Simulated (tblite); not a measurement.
C₅H₁₈BNSi: frequency calculation

The run: frequency calculation of C₅H₁₈BNSi. Method and program: GFN2-xTB harmonic vibrations, gas phase (tblite 0.8.0).

It belongs to a series of runs on one base structure; here: CH2 inserted into a Si-C bond.

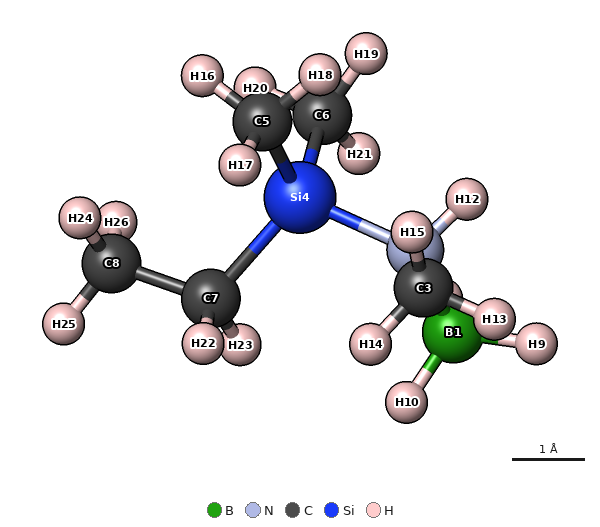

Figure 1. The structure as given in the input (ball-and-stick view, seen at a tilt; atoms are numbered from 1 in the order of the input).

Key numbers

| quantity | value |
| --- | --- |
| outcome | converged |
| total energy | −701.3239 eV |
| zero-point energy | 141.6650 kcal/mol |
| hardware | 1 CPU thread, shared host |
| wall time | 1.1 s |
| peak memory | 0.18 GiB |

Input file
```
{"job": {"kind": "ir", "xc": "GFN2-xTB", "basis": "xTB"}, "charge": 0, "multiplicity": 1}
B      2.094040    -1.082183    -0.890461
N      1.508939     0.184071     0.012567
C      2.027496     0.087147     1.372025
Si    -0.280328     0.427479    -0.119372
C     -0.752411     1.730158     1.199466
C     -0.587109     1.154115    -1.849505
C     -1.146741    -1.238190     0.202520
C     -2.666433    -1.179478     0.055991
H      3.278849    -0.930922    -0.920256
H      1.774752    -2.082523    -0.329596
H      1.602808    -0.984514    -1.973281
H      1.977226     0.958046    -0.444997
H      3.102069    -0.086176     1.340911
H      1.565876    -0.765294     1.864191
H      1.823509     0.989518     1.951987
H     -1.763180     2.084414     1.026578
H     -0.719544     1.330427     2.208761
H     -0.100273     2.599331     1.166205
H     -0.183442     2.158691    -1.946672
H     -1.649353     1.210057    -2.064678
H     -0.126027     0.535778    -2.612944
H     -0.905855    -1.602709     1.203459
H     -0.748940    -1.975549    -0.494550
H     -3.096259    -0.461390     0.750361
H     -3.107173    -2.153818     0.256949
H     -2.943540    -0.883872    -0.952383
```

The first line tells a small driver script what to run in tblite; the rest is the geometry in Å.

Run as:
```bash
OMP_NUM_THREADS=1 python <driver script> task.json out
```

The program's output
```
mode    cm-1     km/mol
  1      39.5      0.32
  2      48.5      8.66
  3     102.0      0.18
  4     112.3      1.97
  5     144.6      0.35
  6     151.1      0.34
  7     171.6      5.13
  8     181.7     10.24
  9     186.2      5.64
 10     200.8      0.57
 11     232.4      1.33
 12     236.5      8.12
 13     254.6      4.62
 14     277.7      5.17
 15     344.2     15.80
 16     354.9      3.76
 17     546.2      5.36
 18     624.4     31.10
 19     681.6    122.75
 20     706.8      2.80
 21     735.4     30.48
 22     753.5     13.70
 23     786.4      1.08
 24     820.9    156.46
 25     839.3    134.88
 26     840.7    152.32
 27     872.9     92.96
 28     909.6     89.34
 29     980.6     17.36
 30    1007.2     76.16
 31    1022.3     13.29
 32    1064.9     19.57
 33    1075.5     11.93
 34    1108.2     71.98
 35    1140.5     47.45
 36    1162.5    218.98
 37    1229.4     10.18
 38    1260.8     58.44
 39    1267.4     44.39
 40    1286.9     16.00
 41    1324.4     39.12
 42    1368.4     22.72
 43    1376.3     16.60
 44    1415.5      0.46
 45    1416.8      0.11
 46    1464.2      3.37
 47    1470.3      0.98
 48    1475.5      2.00
 49    1477.8      2.13
 50    1485.9      0.17
 51    1494.4      0.40
 52    1500.0     10.79
 53    1509.6      1.93
 54    1511.5      3.49
 55    2407.3    360.64
 56    2430.4    291.52
 57    2464.0    147.61
 58    2965.3     29.40
 59    2972.6     50.11
 60    3000.3      9.04
 61    3019.6     20.04
 62    3024.8      1.92
 63    3025.8     29.22
 64    3028.8     51.42
 65    3034.3     44.37
 66    3039.5     14.08
 67    3043.1     28.15
 68    3044.6     25.21
 69    3051.4     11.97
 70    3052.2      9.21
 71    3058.4     34.51
 72    3380.3      1.68
```

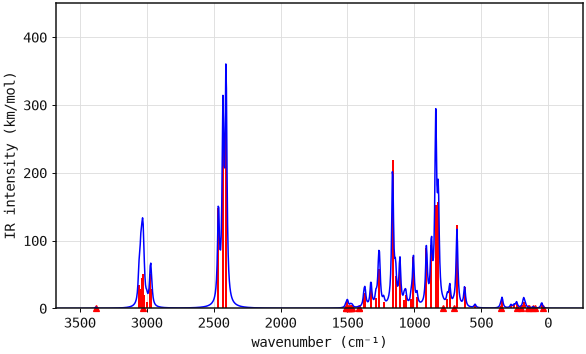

Figure 2. Harmonic infrared spectrum, unscaled: sticks (degenerate modes added up, dark ones marked on the axis) with a Lorentzian envelope of 16 cm⁻¹ full width, scaled to the tallest stick. 72 modes from 40 to 3380 cm⁻¹, none imaginary. The strongest line is at 2407 cm⁻¹ (361 km/mol).

Hardware: one thread of Arm Neoverse V2. The machine was shared with other jobs.
